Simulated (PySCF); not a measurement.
**C5H9NO (SMILES COCCCC#N): density, localisation and related maps**

The calculation's input:

```
{"job": {"xc": "WP04", "basis": "pcSseg-1", "solvent": "chloroform", "kind": "nmr", "pop": true}, "charge": 0, "multiplicity": 1}
C      2.162718     0.557808    -0.863217
O      1.258317    -0.481006    -0.649744
C      0.575703    -0.389349     0.565972
C     -0.455555    -1.495650     0.620888
C     -1.449874    -1.428420    -0.541200
C     -2.253762    -0.212089    -0.526075
N     -2.870407     0.766813    -0.489238
H      2.628183     0.405055    -1.846840
H      2.961665     0.575103    -0.095955
H      1.663886     1.546547    -0.858331
H      0.079320     0.599401     0.661318
H      1.275549    -0.481853     1.422028
H     -0.987184    -1.449298     1.583862
H      0.058324    -2.468366     0.574369
H     -0.895276    -1.460682    -1.491720
H     -2.130189    -2.293604    -0.525150
```

Run with:

```sh
OMP_NUM_THREADS=1 python ens_run.py task.json out
```

Geometry: PBE0-D3(BJ)/def2-SVP.

Theory: WP04/pcSseg-1, SCF density, in a chloroform solvent model, non-relativistic in PySCF 2.14.0.

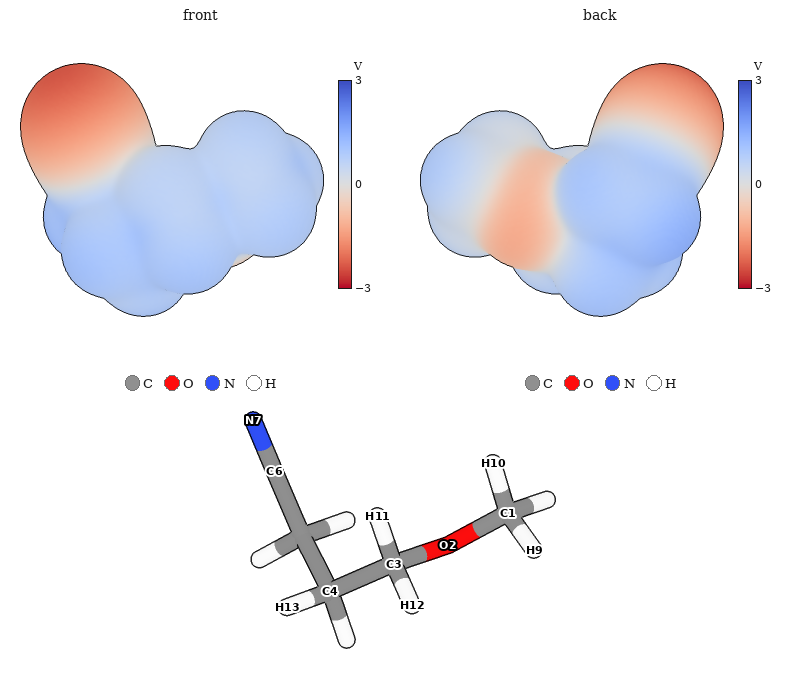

Figure 1. The electrostatic potential painted on the density surface at 0.002 e/bohr³, seen from the front and from behind; red is negative and blue positive. The bare structure is drawn below in the same view.

Where is the surface potential most negative and most positive?

The most negative region (about −2.3 V, or −53 kcal/mol for a unit charge) lies over N7, the most positive (about +1.4 V, or +32 kcal/mol for a unit charge) over H16. N7 is a likely acceptor of a hydrogen bond.

How polar is the molecule by this calculation?

Its dipole moment is 4.32 D.

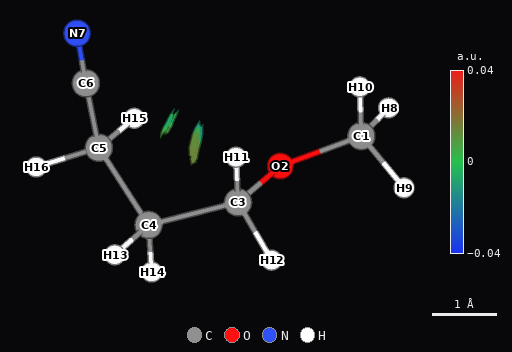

Figure 2. Non-covalent interaction (NCI) plot: the surface where the reduced density gradient is 0.5, for densities under 0.05 a.u., coloured by sign(λ₂)ρ; seen across its widest extent.

Identify the weak interactions.

Between H11 and C3 on one side and C6 and C5 on the other: a weak contact, attractive (blue-green) on one side and crowded (olive to red) on the other; near H15, O2 and C5: mostly steric crowding (olive to red).

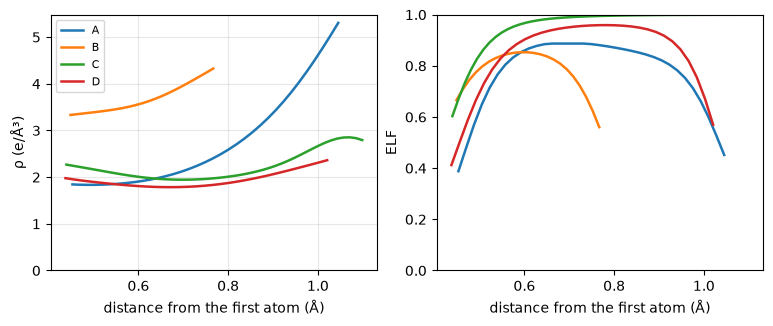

Figure 3. Electron density and ELF along straight lines between neighbouring atoms. The curves leave out the atomic cores.

Which curve belongs to which contact (C–C, C–H, C–N and C–O)? The first atom named is at distance zero.

Curve A: C–O (1.39 Å): the density is about 2.1 e/Å³ at the midpoint, with its minimum of 1.8 e/Å³ about 0.5 Å from C; the ELF peaks at about 0.90 between the atoms; a polar covalent bond. Curve B: C–N (1.16 Å): ρ at the midpoint is about 3.5 e/Å³; the ELF peaks at about 0.85 between the atoms (a multiple bond). Curve C: C–H (1.10 Å): ρ at the midpoint is about 2.1 e/Å³; the ELF climbs to about 1 towards the hydrogen, as it does in any bond to H: an ordinary covalent bond to hydrogen. Curve D: C–C (1.46 Å): ρ is about 1.8 e/Å³ halfway; the ELF peaks at about 0.95 between the atoms, as expected for localised, covalent bonding.

Time and hardware: the WP04/pcSseg-1 NMR shielding run behind this (16 atoms in its input) took 73 s on one thread of Intel Xeon at 2.5 GHz, with a peak memory of 1 GiB. The host was shared with other jobs, which can slow a run.
